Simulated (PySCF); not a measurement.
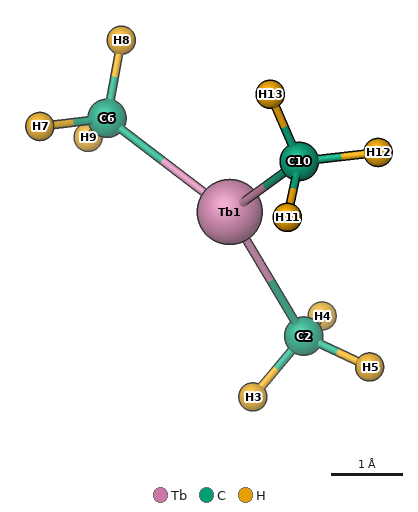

C3H9Tb, before the relaxation. The picture is a ball-and-stick view, seen from a free direction.

The start is a saddle point found before, displaced along its imaginary mode.

The calculation used RKS PBE, Tb lcecp-1-SVP with ECP54, C def2-SVP, H def2-SVP; non-relativistic Hamiltonian with scalar-relativistic core potentials; density fitting (PySCF 2.14.0).

The input:
```
mol = gto.M(atom='''
Tb     0.00000     0.00000    -0.03360
C      2.40428    -0.02049     0.11871
H      2.84116     0.40069    -0.83202
H      2.82173     0.63152     0.93461
H      2.87694    -1.03119     0.25000
C     -1.18440     2.09241     0.11871
H     -1.76759     2.26017    -0.83202
H     -1.95778     2.12793     0.93461
H     -0.54543     3.00710     0.25000
C     -1.21988    -2.07192     0.11871
H     -1.07357    -2.66086    -0.83202
H     -0.86395    -2.75946     0.93461
H     -2.33151    -1.97591     0.25000''',
    basis={'Tb': 'lcecp-1-SVP', 'C': 'def2-SVP', 'H': 'def2-SVP'},
    ecp={'Tb': 'lcecp-1-SVP'},
    charge=0, spin=0)
mf = dft.RKS(mol, xc='PBE')
mf.grids.atom_grid = (50, 194)  # f atoms: at least (60, 302), unpruned
mf = mf.density_fit()  # Tb AutoAux, C def2-universal-JKFIT, H def2-universal-JKFIT
mf.conv_tol = 1e-08; mf.max_cycle = 55
mf.kernel(dm0)
# quasi-Newton relaxation in Cartesian coordinates to a largest gradient under 0.00045 Eh/bohr, steps kept in the point group
```

Run as
```bash
OMP_NUM_THREADS=2 python run.py
```

Where does the relaxation end?

Tb1 moves most after the best rigid fit: 0.90 Å. By element the largest moves are Tb 0.90 Å, H 0.66 Å, C 0.25 Å. Some distances before and after: Tb1–C10 2.409 → 2.373 Å, C10–H11 1.128 → 1.116 Å, C10–H12 1.125 → 1.115 Å. Bond angles that change, for instance: C2–Tb1–C6 119.6° → 104.1°, Tb1–C10–H11 109.3° → 115.2°, Tb1–C10–H12 114.3° → 109.7°. After 20 geometry steps the energy has fallen by 20.6 kJ/mol. The largest force component goes from 0.25 to 0.013 eV/Å.

The structure at the end:

```xyz
13

Tb    0.0000    0.0000   -0.9334
C     2.1613    0.0004    0.0462
H     2.9787    0.3889   -0.6062
H     2.1593    0.6396    0.9596
H     2.4642   -1.0214    0.3716
C    -1.0810    1.8716    0.0462
H    -1.8262    2.3852   -0.6062
H    -1.6335    1.5502    0.9596
H    -0.3475    2.6448    0.3716
C    -1.0804   -1.8719    0.0462
H    -1.1526   -2.7741   -0.6062
H    -0.5258   -2.1898    0.9596
H    -2.1167   -1.6233    0.3716
```

After the run, drawn alike:

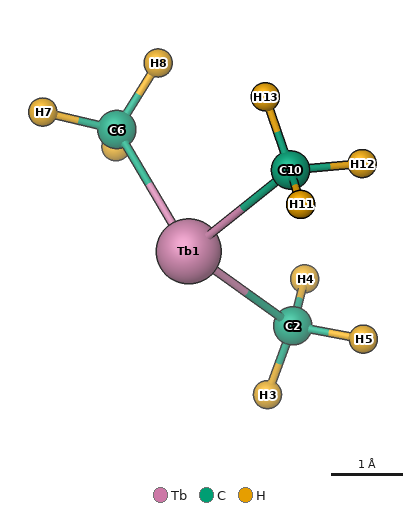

Time and hardware: the PySCF run behind this (13 atoms in its input) needed 1.9 min (wall time) on 2 threads of Arm Neoverse V2. The host was shared with other jobs, which can slow a run.
